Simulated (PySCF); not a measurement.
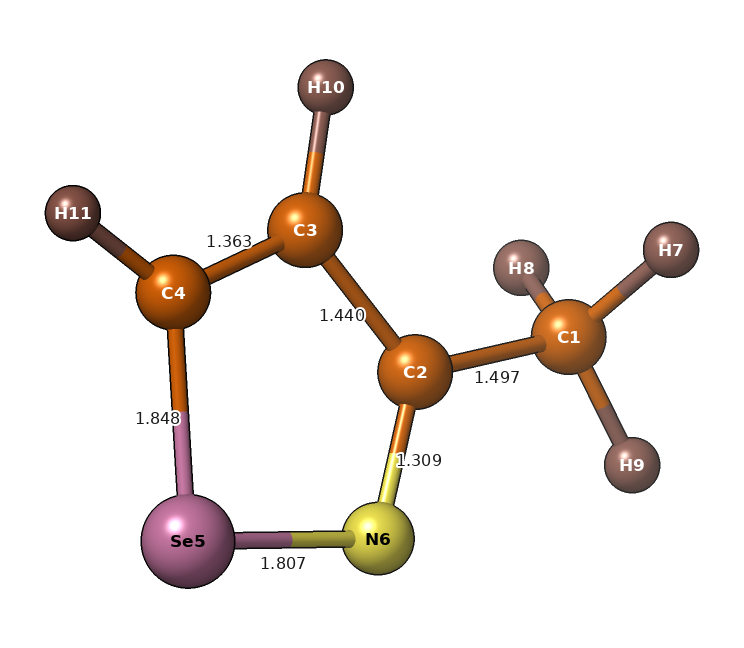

The numbers beside the sticks are distances in Å. Sticks don't show bond order. The geometry was computed by an optimisation with PBE0-D3(BJ)/def2-SVP. No frequency run is at hand to confirm it as a minimum.

**Assign a bond order to each marked bond.**

C1–C2 single; C2–C3 aromatic; C2–N6 aromatic; C3–C4 aromatic; C4–Se5 aromatic; Se5–N6 aromatic.

**Give the structure as SMILES.**

Cc1cc[se]n1

Time and hardware: the PBE0-D3(BJ)/def2-SVP geometry optimisation behind this (11 atoms in its input) took 81 s (wall time) on one thread (processor not recorded).
